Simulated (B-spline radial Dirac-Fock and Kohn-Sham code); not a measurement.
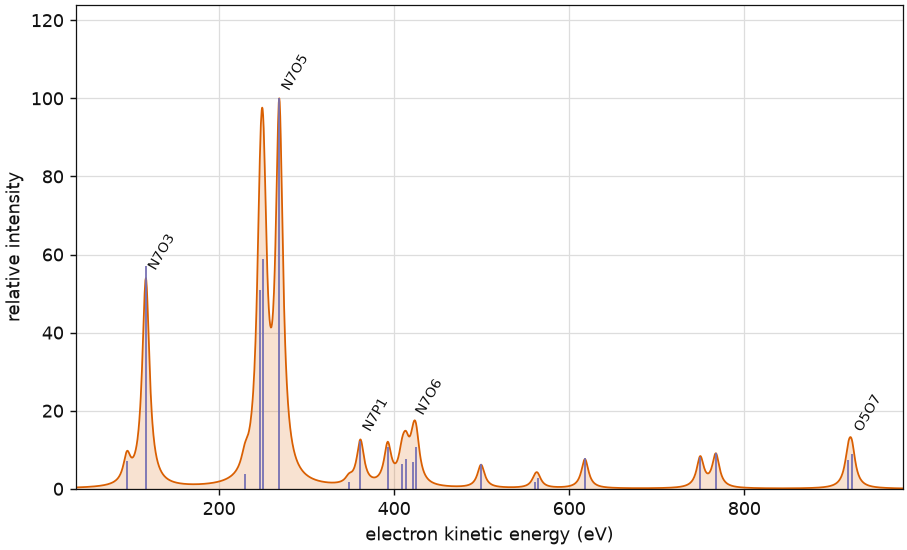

Auger and Coster–Kronig groups that fill an N5 (4d5/2) hole, broadened by 10 eV full width. Kinetic energies count from the vacuum level; very weak lines are left out. System: atomic Lr in the configuration [Rn] 5f14 7s2 7p1. Level of theory: independent-particle Coulomb rates on relativistic LDA orbitals, configuration-average energies from Dirac–Fock; calculated with a B-spline radial code. Widths ruled by Coster–Kronig decay come out up to twice the measured ones in this model.

The strongest group is N5-N7O5 at 268.9 eV (24 % of the non-radiative width), followed by N5-N7O4 at 250.7 eV (14 %), N5-N7O3 at 116.4 eV (14 %), N5-N6O5 at 247.2 eV (12 %). The lines shown span 94.89 eV to 922.9 eV.
